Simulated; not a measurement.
GeNH5: nudged elastic band

The run: nudged elastic band of GeNH5, SMILES [NH2][GeH3]. Method and program: RKS B3LYP/def2-SVP.

It belongs to a series of runs on one base structure; here: band between the two ends. Figures and captions count atoms from 1; the log counts them from 0 in places.

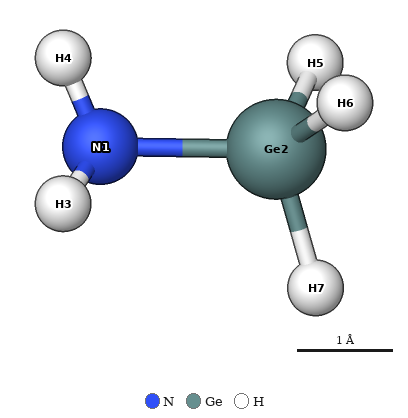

Fig. 1: The structure as given in the input (ball-and-stick view, seen at a tilt; atoms are numbered from 1 in the order of the input). Sticks mark near contacts. Bond lengths as drawn: Ge–H 1.54 to 1.55 Å, Ge–N 1.85 Å and H–N 1.02 Å.

**Input**
```yaml
crystal:
  periodic: [false, false, false]
  atoms:
    - { symbol: "N", position_ang: [-0.107191, -1.16785, -0.098681] }
    - { symbol: Ge, position_ang: [0.156461, 0.664094, -0.108048] }
    - { symbol: H, position_ang: [0.365627, -1.649031, 0.66533] }
    - { symbol: H, position_ang: [-1.088913, -1.441187, -0.078339] }
    - { symbol: H, position_ang: [-0.576291, 1.21225, -1.348597] }
    - { symbol: H, position_ang: [-0.364037, 1.416702, 1.148403] }
    - { symbol: H, position_ang: [1.675744, 0.897122, -0.225768] }
basis:
  gaussian: { orbitals: def2-SVP }
hamiltonian:
  xc: b3lyp
neb:
  order_check: false
  images: 7
  f_tol: 0.03
  max_iterations: 60
  initial_path: idpp
  final_atoms:
    - { symbol: "N", position_ang: [-0.46544546, -1.07248996, 0.0888255] }
    - { symbol: Ge, position_ang: [0.12319721, 0.67279753, -0.09310816] }
    - { symbol: H, position_ang: [-0.07621347, -1.70983534, -0.60502838] }
    - { symbol: H, position_ang: [-0.29330499, -1.47123466, 1.01119625] }
    - { symbol: H, position_ang: [-0.27308288, 1.13455999, -1.50959942] }
    - { symbol: H, position_ang: [-0.60811899, 1.50179295, 0.98144108] }
    - { symbol: H, position_ang: [1.65436858, 0.87650949, 0.08057314] }
```

Run on 1 thread of Intel Xeon (Sapphire Rapids), 192 GiB of memory available, shared host.

Launch command:
```bash
dft run input.yaml --threads 1 --pin off --max-ram 2048MiB --backend cpu --events-out ev --progress --plain --runs-dir out
```

**What the program printed**
```
Engine: dft, x86_64-unknown-linux-gnu
Functional definition: B3LYP
  parameter a0 = 0.2
  parameter ax = 0.72
  parameter ac = 0.81
  exchange = (1 - a0 - ax)*slater_x + ax*b88_x + a0*exact_x
  correlation = (1 - ac)*vwn_rpa_c + ac*lyp_c
774 factors; integrals over basis functions are off by at most 3.7e-4 eV
mean field evaluation 1: about -58076.8432 eV, gradient 5.5e1 eV
mean field evaluation 2: about -58063.0899 eV, gradient 9.1e1 eV
mean field evaluation 4: about -58082.6846 eV, gradient 2.2e0 eV
mean field evaluation 8: about -58082.6993 eV, gradient 2.1e-2 eV
mean field -58082.69926857 eV, -2134.4998282522 hartree, gradient 9.0e-6 eV, S^2 0.000000; 0 other end points of the search recorded, 0 dependent functions left out
the calculation of the forces begins
reference -58082.69949933 eV, -2134.4998367328 hartree; 22, 22 occupied and 49, 49 virtual orbitals, 774 factors
774 factors; integrals over basis functions are off by at most 7.1e-4 eV
mean field evaluation 16: about -58063.0822 eV, gradient 9.1e1 eV
mean field -58082.69919569 eV, -2134.4998255740 hartree, gradient 1.0e-5 eV, S^2 0.000000; 0 other end points of the search recorded, 0 dependent functions left out
[... from here on the field's lines of each further geometry are left out, up to the last ...]
NEB iter   1: max|band force component| = 6.868e-1 eV/Å  barrier→ = 0.0905 eV  barrier← = 0.0904 eV  Δτ_max = 0.1400 Å  (204 SCF iters)
NEB iter   2: max|band force component| = 3.145e-1 eV/Å  barrier→ = 0.0544 eV  barrier← = 0.0543 eV  CI = image 4  Δτ_max = 0.0216 Å  (161 SCF iters)
NEB iter   3: max|band force component| = 2.234e-1 eV/Å  barrier→ = 0.0481 eV  barrier← = 0.0480 eV  CI = image 4  Δτ_max = 0.0232 Å  (168 SCF iters)
NEB iter   4: max|band force component| = 7.618e-2 eV/Å  barrier→ = 0.0446 eV  barrier← = 0.0445 eV  CI = image 4  Δτ_max = 0.0071 Å  (164 SCF iters)
NEB iter   5: max|band force component| = 5.465e-2 eV/Å  barrier→ = 0.0441 eV  barrier← = 0.0440 eV  CI = image 4  Δτ_max = 0.0085 Å  (145 SCF iters)
the calculation of the forces begins
reference -58082.69363159 eV, -2134.4996210970 hartree; 22, 22 occupied and 49, 49 virtual orbitals, 774 factors
774 factors; integrals over basis functions are off by at most 3.5e-4 eV
mean field -58082.65532856 eV, -2134.4982134867 hartree, gradient 3.7e-5 eV, S^2 0.000000; 1 other end points of the search recorded, 0 dependent functions left out
the calculation of the forces begins
reference -58082.65555750 eV, -2134.4982219001 hartree; 22, 22 occupied and 49, 49 virtual orbitals, 774 factors
NEB iter   6: max|band force component| = 2.189e-2 eV/Å  barrier→ = 0.0439 eV  barrier← = 0.0439 eV  CI = image 4  Δτ_max = 0.0000 Å  (320 SCF iters)
```

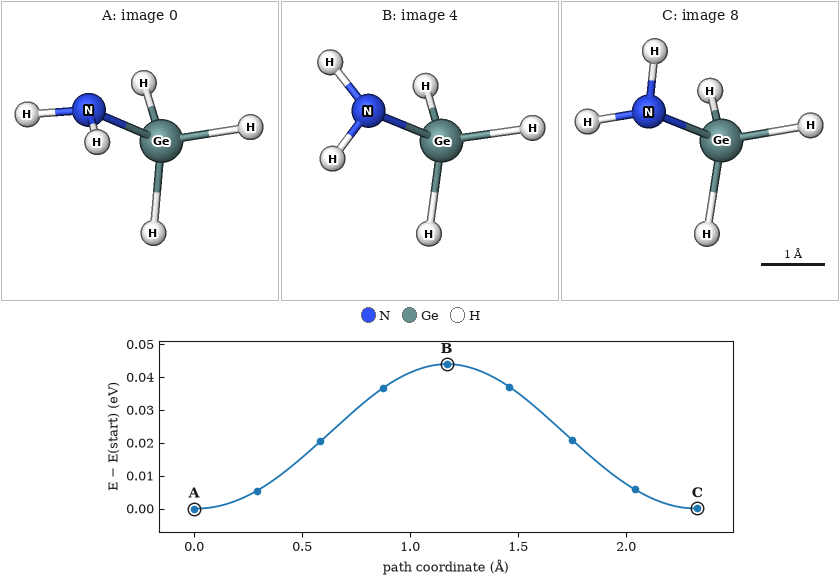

Fig. 2: Images of the last band (counted from 0; ball-and-stick, seen at a tilt) above the energy along the path; the line is a cubic interpolation that uses the forces. The highest image is number 4, 0.044 eV above the start and 0.044 eV above the end (the climbing image); start and end have the same energy. The path is 2.33 Å long. The band converged in 6 iterations.

```
Total energy: -58082.65555750 eV, -2134.4982219001 hartree
Atom 0 at    -0.326970    -1.130244    -0.073573 Å, force    -0.000322    -0.009262     0.002895 eV/Å
Atom 1 at     0.133434     0.661857    -0.146065 Å, force     0.005414     0.019637     0.001956 eV/Å
Atom 2 at     0.468180    -1.757511     0.026982 Å, force    -0.004796    -0.006677     0.000920 eV/Å
Atom 3 at    -1.003020    -1.354457     0.653423 Å, force     0.000295    -0.007722    -0.001509 eV/Å
Atom 4 at    -0.282946     1.264374    -1.504806 Å, force    -0.000108     0.000577    -0.001558 eV/Å
Atom 5 at    -0.591054     1.433440     0.981581 Å, force    -0.000742     0.002152    -0.000681 eV/Å
Atom 6 at     1.663776     0.814641     0.016758 Å, force     0.000259     0.001295    -0.002023 eV/Å
Dipole moment:     0.069340    -0.107000     0.231459 e Å
this run last wrote the band of iteration 6 to [file]
```

**The last band as extended XYZ (Å, eV, eV/Å)**
```
7
Properties=species:S:1:pos:R:3:forces:R:3 image=0 energy=-58082.69927
N    -0.1072   -1.1679   -0.0987   -0.0032  -0.0007  -0.0021
Ge    0.1565    0.6641   -0.1080    0.0031   0.0113  -0.0013
H     0.3656   -1.6490    0.6653    0.0012  -0.0019   0.0027
H    -1.0889   -1.4412   -0.0783   -0.0011  -0.0038   0.0020
H    -0.5763    1.2123   -1.3486    0.0011   0.0004   0.0002
H    -0.3640    1.4167    1.1484   -0.0007  -0.0044  -0.0012
H     1.6757    0.8971   -0.2258   -0.0004  -0.0008  -0.0003
7
Properties=species:S:1:pos:R:3:forces:R:3 image=1 energy=-58082.69379
N    -0.1595   -1.1609   -0.1113    0.0087  -0.0024   0.0014
Ge    0.1416    0.6658   -0.1198    0.0019   0.0004   0.0001
H     0.4550   -1.6665    0.5251   -0.0080   0.0030   0.0204
H    -1.1189   -1.4299    0.1030   -0.0023  -0.0007  -0.0240
H    -0.5039    1.2486   -1.3931   -0.0089  -0.0032   0.0048
H    -0.4247    1.4271    1.1101    0.0076   0.0003   0.0066
H     1.6718    0.8480   -0.1597    0.0011   0.0026  -0.0093
7
Properties=species:S:1:pos:R:3:forces:R:3 image=2 energy=-58082.67883
N    -0.2162   -1.1528   -0.1080    0.0135  -0.0079   0.0001
Ge    0.1328    0.6655   -0.1313    0.0015   0.0032   0.0011
H     0.5048   -1.6923    0.3676   -0.0039   0.0063   0.0339
H    -1.1163   -1.4098    0.2941   -0.0101  -0.0021  -0.0372
H    -0.4281    1.2704   -1.4350   -0.0139  -0.0015   0.0059
H    -0.4830    1.4342    1.0676    0.0127   0.0021   0.0104
H     1.6674    0.8169   -0.1007    0.0003  -0.0001  -0.0143
7
Properties=species:S:1:pos:R:3:forces:R:3 image=3 energy=-58082.66249
N    -0.2727   -1.1429   -0.0941    0.0119  -0.0152   0.0022
Ge    0.1305    0.6638   -0.1408    0.0012   0.0142   0.0026
H     0.5095   -1.7246    0.1987    0.0008   0.0018   0.0247
H    -1.0775   -1.3823    0.4818   -0.0122  -0.0027  -0.0277
H    -0.3540    1.2755   -1.4722   -0.0097   0.0016   0.0023
H    -0.5393    1.4347    1.0240    0.0088   0.0033   0.0083
H     1.6648    0.8080   -0.0431   -0.0008  -0.0031  -0.0124
7
Properties=species:S:1:pos:R:3:forces:R:3 image=4 energy=-58082.65533
N    -0.3270   -1.1302   -0.0736   -0.0003  -0.0093   0.0029
Ge    0.1334    0.6619   -0.1461    0.0054   0.0196   0.0020
H     0.4682   -1.7575    0.0270   -0.0048  -0.0067   0.0009
H    -1.0030   -1.3545    0.6534    0.0003  -0.0077  -0.0015
H    -0.2829    1.2644   -1.5048   -0.0001   0.0006  -0.0016
H    -0.5911    1.4334    0.9816   -0.0007   0.0022  -0.0007
H     1.6638    0.8146    0.0168    0.0003   0.0013  -0.0020
7
Properties=species:S:1:pos:R:3:forces:R:3 image=5 energy=-58082.66221
N    -0.3785   -1.1139   -0.0489   -0.0058  -0.0169   0.0097
Ge    0.1398    0.6609   -0.1452    0.0029   0.0219   0.0024
H     0.3846   -1.7820   -0.1385   -0.0145  -0.0064  -0.0277
H    -0.8975   -1.3390    0.7973    0.0166  -0.0012   0.0189
H    -0.2148    1.2368   -1.5324    0.0094  -0.0030  -0.0057
H    -0.6351    1.4381    0.9410   -0.0092   0.0031  -0.0077
H     1.6629    0.8310    0.0809    0.0005   0.0025   0.0102
7
Properties=species:S:1:pos:R:3:forces:R:3 image=6 energy=-58082.67835
N    -0.4250   -1.0957   -0.0185   -0.0090  -0.0071   0.0106
Ge    0.1452    0.6617   -0.1376    0.0004   0.0099   0.0018
H     0.2697   -1.7888   -0.2917   -0.0215  -0.0013  -0.0334
H    -0.7667   -1.3432    0.9083    0.0278  -0.0022   0.0206
H    -0.1487    1.1931   -1.5557    0.0124  -0.0080  -0.0052
H    -0.6719    1.4581    0.9003   -0.0103   0.0045  -0.0095
H     1.6588    0.8468    0.1492    0.0002   0.0043   0.0151
7
Properties=species:S:1:pos:R:3:forces:R:3 image=7 energy=-58082.69340
N    -0.4639   -1.0777    0.0192   -0.0045  -0.0007   0.0079
Ge    0.1478    0.6638   -0.1239   -0.0013   0.0036   0.0015
H     0.1344   -1.7734   -0.4244   -0.0163   0.0022  -0.0191
H    -0.6201   -1.3705    0.9826    0.0203  -0.0047   0.0087
H    -0.0856    1.1335   -1.5740    0.0079  -0.0076  -0.0022
H    -0.7013    1.4981    0.8555   -0.0062   0.0051  -0.0064
H     1.6502    0.8583    0.2193    0.0000   0.0021   0.0097
7
Properties=species:S:1:pos:R:3:forces:R:3 image=8 energy=-58082.69920
N    -0.4959   -1.0569    0.1034    0.0002  -0.0021  -0.0091
Ge    0.1432    0.6675   -0.1051    0.0139   0.0068   0.0111
H    -0.1152   -1.7187   -0.5720   -0.0040  -0.0095   0.0120
H    -0.3473   -1.4413    1.0359    0.0021  -0.0009  -0.0130
H    -0.2211    1.1110   -1.5360   -0.0099   0.0001   0.0067
H    -0.5793    1.5380    0.9423   -0.0005   0.0058  -0.0102
H     1.6770    0.8327    0.0858   -0.0018  -0.0003   0.0024
```

**Key numbers**

- outcome: converged
- highest image above the start: 0.044 eV
- highest image above the end: 0.044 eV
- wall time: 99 s
- peak memory: 0.24 GiB

**Remarks**

Whether the highest image is a saddle point, and of what order, was not checked.
